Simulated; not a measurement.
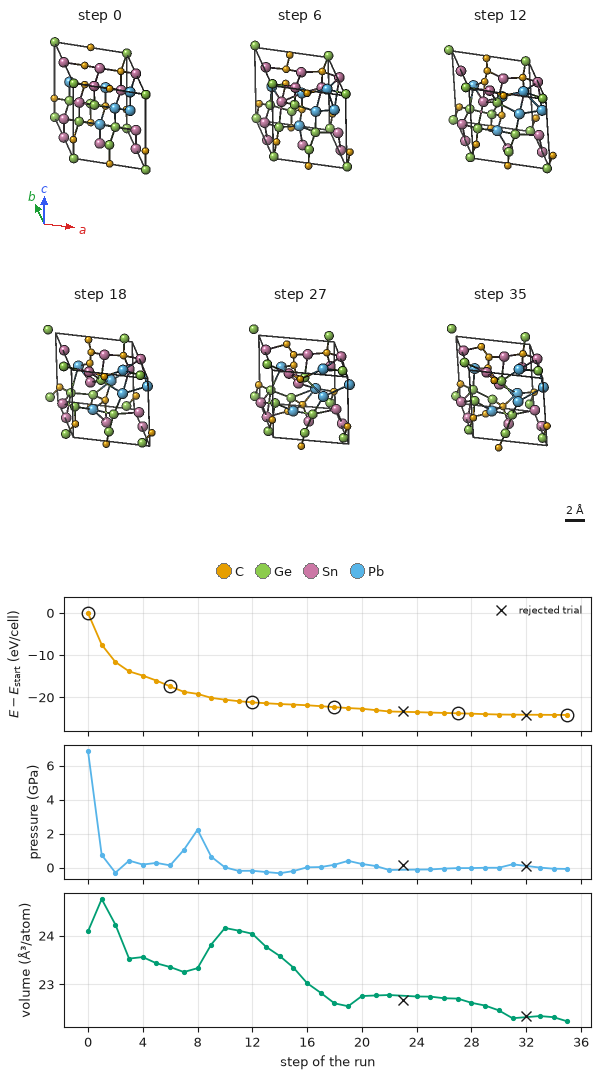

Frames of a relaxation of solid SnGePbC (a generated structure, set up in P1) (coarse preliminary run), marked on the history of the run. The picture is a ball-and-stick view of the cell of the calculation, seen from a free direction.

Case: elements placed on the diamond lattice at random.

Theory: DFT PBEsol, scalar-relativistic, plane waves, PAW. Settings: plane-wave cutoff 420 eV; k-point mesh 2 × 2 × 2; occupations gaussian; smearing width 0.1 eV; mesh shifted by (0.5, 0.5, 0.5); no spin polarisation; cell and atoms relaxed; force threshold 0.04 eV/Å; at most 50 steps.

Question: What happens along the run?

Answer: The run was cut off at its time limit before the relaxation converged, so the last structure is only a point on the way. The energy falls by 24.156 eV per cell of the calculation in 33 accepted moves (35 points after the start). The largest force component goes from 6 to 0.21 eV/Å. Pressure: 6.86 GPa at the start and −0.07 GPa at the end. The line search rejected the trial steps at points 23, 32 of the run. The atom that moves furthest relative to the cell is a Sn atom (2.48 Å along [3 2 0]). By element the largest moves are Sn 2.48 Å, Pb 2.33 Å, C 1.78 Å, Ge 1.31 Å. The volume changes by −7.7 %, with a 8.169 → 8.152 Å (−0.2 %), b 8.169 → 7.410 Å (−9.3 %), c 10.005 → 9.568 Å (−4.4 %), α 90.0° → 98.5°, β 90.0° → 93.5°, γ 120.0° → 109.9°. Among the contacts that change: Pb–Sn 2.508 → 5.009 Å, C–Pb 2.495 → 4.759 Å, Pb–Pb 2.531 → 4.631 Å, C–Sn 4.131 → 2.161 Å. New bonds form, among them: C–C (2.51 → 1.43 Å), C–C (2.53 → 1.35 Å), C–Pb (4.13 → 2.50 Å), C–Sn (4.12 → 2.37 Å). Bonds break, among them: C–Pb (2.47 → 3.49 Å), C–Pb (2.50 → 4.76 Å), Ge–Sn (2.49 → 3.28 Å), Pb–Pb (2.46 → 3.76 Å). Among the angles between lasting bonds that change: Ge–Sn–Ge 109.4° → 154.3°, Sn–Ge–Pb 110.2° → 68.6°, Pb–Ge–Pb 109.5° → 73.0°. The space group stays P1 (No. 1). From step 0 to 6: a Pb atom moves most (0.80 Å), volume −3.0 %, energy −17.393 eV per cell of the calculation. From step 6 to 12: a Pb atom moves most (0.79 Å), volume +2.9 %, energy −3.790 eV per cell of the calculation. From step 12 to 18: Ge and Pb atoms move most (0.96 Å), volume −5.9 %, energy −1.128 eV per cell of the calculation. From step 18 to 27: a Pb atom moves most (0.90 Å), volume +0.4 %, energy −1.457 eV per cell of the calculation. From step 27 to 35: Pb atoms move most (0.69 Å), volume −2.1 %, energy −0.388 eV per cell of the calculation.

```
step  E − E(0), meV/atom  largest force component, eV/Å  pressure, GPa  volume, Å³/atom      note
   0                0.00                         6.0341           6.86           24.091          
   1             -312.27                         2.7541           0.75           24.754          
   2             -483.37                         1.5092          -0.30           24.230          
   3             -576.10                         0.7609           0.41           23.531          
   4             -617.80                         0.8919           0.18           23.563          
   5             -667.22                         1.3219           0.28           23.435          
   6             -724.70                         1.8902           0.13           23.358          
   7             -778.47                         1.8632           1.05           23.255          
   8             -798.52                         2.9912           2.23           23.335          
   9             -837.76                         1.0968           0.64           23.821          
  10             -855.78                         0.8790           0.02           24.160          
  11             -870.37                         0.6971          -0.19           24.106          
  13             -890.84                         0.9053          -0.26           23.774          
  14             -898.71                         0.7003          -0.33           23.586          
  15             -904.26                         0.2925          -0.20           23.347          
  17             -919.77                         0.3116           0.04           22.827          
  18             -929.64                         0.4921           0.17           22.612          
  19             -938.43                         0.3757           0.40           22.553          
  21             -958.63                         0.7262           0.10           22.773          
  22             -972.26                         0.5631          -0.13           22.783          
  23             -971.36                         1.1778           0.18           22.684  rejected
  24             -978.58                         0.4035          -0.11           22.753          
  26             -986.54                         0.1965          -0.05           22.717          
  27             -990.34                         0.1624          -0.03           22.709          
  28             -994.05                         0.1669          -0.02           22.623          
  30            -1002.13                         0.2382           0.00           22.468          
  31            -1003.63                         0.1750           0.20           22.306          
  32            -1003.37                         0.2970           0.12           22.359  rejected
  34            -1005.95                         0.0917          -0.06           22.327          
  35            -1006.49                         0.2088          -0.07           22.242
```

Timing: the PBEsol cell relaxation behind this (24 atoms in its input) was stopped at its time limit after 16 min of wall time on 4 threads of Arm Neoverse V1, with a peak memory of 2.1 GiB. Launch command: `dft run input.yaml --threads 4 --pin off --max-ram 9216MiB --backend cpu --events-out ev --progress --plain --runs-dir out`. The host was shared with other jobs. The program was a development build.
